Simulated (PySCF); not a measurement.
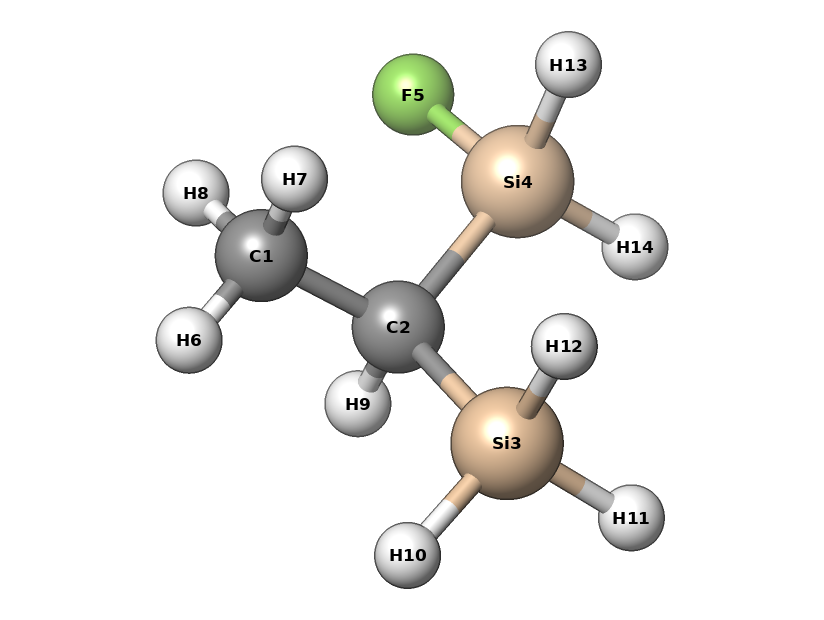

Computed geometry: GFN2-xTB optimisation. No frequency run is at hand to confirm it as a minimum. Method: B3LYP/pcJ-1 indirect spin-spin coupling, non-relativistic, gas phase (PySCF 2.14.0). Isotopes: 13C, 19F, 1H, 29Si.

Give the spin–spin coupling constants of these pairs, with the number of bonds between them: C2/Si3, C2/Si4, Si3/H12, Si3/H10, Si4/H14, Si4/F5, Si4/H9, Si3/H6, Si3/F5, Si3/H14, Si4/H11, Si4/H10.

```json
{"pair": "C2, Si3", "bonds apart": "1", "J (Hz)": "−40.8"}
{"pair": "C2, Si4", "bonds apart": "1", "J (Hz)": "−48.6"}
{"pair": "Si3, H12", "bonds apart": "1", "J (Hz)": "−206.4"}
{"pair": "Si3, H10", "bonds apart": "1", "J (Hz)": "−217.4"}
{"pair": "Si4, H14", "bonds apart": "1", "J (Hz)": "−238.2"}
{"pair": "Si4, F5", "bonds apart": "1", "J (Hz)": "380.5"}
{"pair": "Si4, H9", "bonds apart": "2", "J (Hz)": "9.5"}
{"pair": "Si3, H6", "bonds apart": "3", "J (Hz)": "−5.5"}
{"pair": "Si3, F5", "bonds apart": "3", "J (Hz)": "−8.5"}
{"pair": "Si3, H14", "bonds apart": "3", "J (Hz)": "0.5"}
{"pair": "Si4, H11", "bonds apart": "3", "J (Hz)": "−0.8"}
{"pair": "Si4, H10", "bonds apart": "3", "J (Hz)": "−15.6"}
```

Density functionals are unreliable for couplings to fluorine, so those rows may be far off.

The geometry is semi-empirical. Around Si such bond lengths and angles can be off by a tenth of an ångström or more and by several degrees, and values that hang on the shape move with them.

The B3LYP/pcJ-1 indirect spin-spin coupling run behind this (14 atoms in its input) needed 77 s on one thread of Arm Neoverse N1, with a peak memory of 0.95 GiB. The host was shared, so the time is rough.
